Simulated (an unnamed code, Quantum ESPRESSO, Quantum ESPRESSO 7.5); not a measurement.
**Evanescent states of KZnF3, cubic perovskite type, lattice constant set to 3.946 Å**

Aim: how fast states decay in the gap of KZnF3, cubic perovskite type, lattice constant set to 3.946 Å.

Method: plane-wave DFT, LDA, GBRV ultrasoft pseudopotentials (cross-check by the unnamed code with PAW datasets), in Quantum ESPRESSO 7.5.

## (1) The starting structure

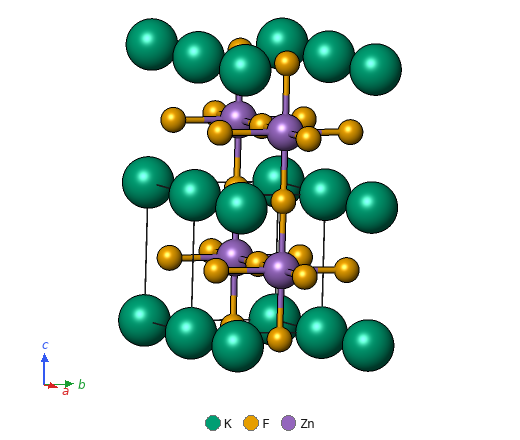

The cell as given, from the side, with the c axis up (potassium teal, fluorine orange, zinc purple). 2×1×2 cells are drawn. Some periodic images of atoms are drawn too.

## (2) SCF with pw.x

pwcond needs a cell whose third axis lies along the current and stands perpendicular to the other two.

File scf.in:

```
&control
  prefix = 'scf'
  outdir = './out'
  pseudo_dir = './pseudo'
  calculation = 'scf'
  tprnfor = .true.
/
&system
  ibrav = 0
  nat = 5
  ntyp = 3
  ecutwfc = 40
  ecutrho = 200
  occupations = 'fixed'
  nbnd = 29
/
&electrons
  conv_thr = 1e-09
  mixing_beta = 0.6
  electron_maxstep = 120
/
ATOMIC_SPECIES
  K   39.0983  k_lda_v1.4.uspp.F.UPF
  F   18.9984  f_lda_v1.4.uspp.F.UPF
  Zn  65.3800  zn_lda_v1.uspp.F.UPF
CELL_PARAMETERS angstrom
  3.94600000000000 0.00000000000000 0.00000000000000
  0.00000000000000 3.94600000000000 0.00000000000000
  0.00000000000000 0.00000000000000 3.94600000000000
ATOMIC_POSITIONS crystal
  K   0.000000000000 0.000000000000 0.000000000000
  F   0.500000000000 0.500000000000 0.000000000000
  Zn  0.500000000000 0.500000000000 0.500000000000
  F   0.500000000000 0.000000000000 0.500000000000
  F   0.000000000000 0.500000000000 0.500000000000
K_POINTS automatic
  6 6 6 0 0 0
```

Launch:

```bash
$ OMP_NUM_THREADS=1 mpirun -n 2 pw.x -nk 2 -in scf.in > scf.out
```

Planned after this: complex bands with pwcond.x; complex bands with pwcond.x, with epsproj = 0.01; complex bands with pwcond.x, with nenergy = 0; the same in the unnamed code; the arithmetic. Settings of the main run: cutoff 40 Ry, fixed occupations, nbnd 29, SCF threshold 1.00e-9 Ry, gbrv-lda-1.5 potentials, 6×6×6 k-mesh, mpi ranks 2, pools 2, omp threads 1.

What does the calculation give for the smallest κ at mid-gap among the four k points, at the zone centre; and peak of the smallest κ in the stop band at the zone centre?

With a gap of 3.83 eV on the mesh, the smallest κ at mid-gap among the four k points, at the zone centre is 0.424 Å⁻¹ (LDA, GBRV ultrasoft). For a barrier with the Fermi level at mid-gap the slowest state found, at the zone centre, loses a factor of ten in probability every 2.7 Å or so. Stop bands away from the zone centre are mostly wider than the gap, so their peaks can lie above the conduction bottom.

| Quantity | Value |
| --- | --- |
| smallest κ at mid-gap among the four k points, at the zone centre | 0.424 Å⁻¹ |
| peak of the smallest κ in the stop band at the zone centre | 0.516 Å⁻¹ |
| peak of the smallest κ in the stop band at (1/2, 0) | 0.845 Å⁻¹ |
| peak of the smallest κ in the stop band at (1/4, 0) | 0.797 Å⁻¹ |
| energy of the peak at the zone centre, over the highest filled level | -0.24 eV |
| peak at the zone centre by the unnamed code | 0.520 Å⁻¹ |

At the zone centre pwcond's peak is 0.516 and the unnamed code's 0.520 1/Å, 1 % apart. A semilocal gap is too small, often by a third to a half and by more in narrow-gap crystals, so real barriers decay faster.

Wall times in the study that this comes from, which may hold more runs than are used here (LDA, KZnF3, 5 atoms), on shared hosts:

| program | run | k-mesh | cutoff | hardware | runs | wall time |
| --- | --- | --- | --- | --- | --- | --- |
| unnamed code | SCF and transmission | 6×6×6 | 420 eV | 2 threads of Intel Xeon 6975P-C (Granite Rapids) | 1 | 17 s |

Each time is that of one step. Some steps read the files of earlier runs, which need not all be listed here.

[Logs are printed without paths, hosts, clocks, repeated set-up lines and the standing remarks that a program may print on its own settings, such as how far it seeks lower states.]

[Hosts, paths, dates, database ids (printed as entryN), source tags and the programs' standing remarks are cut or masked in the printed files.]

[Maps of the electrostatic potential energy from the unnamed code leave out the sawtooth potential of an applied field or a dipole correction, so their vacuum need not be flat; planar profiles and work functions include it.]
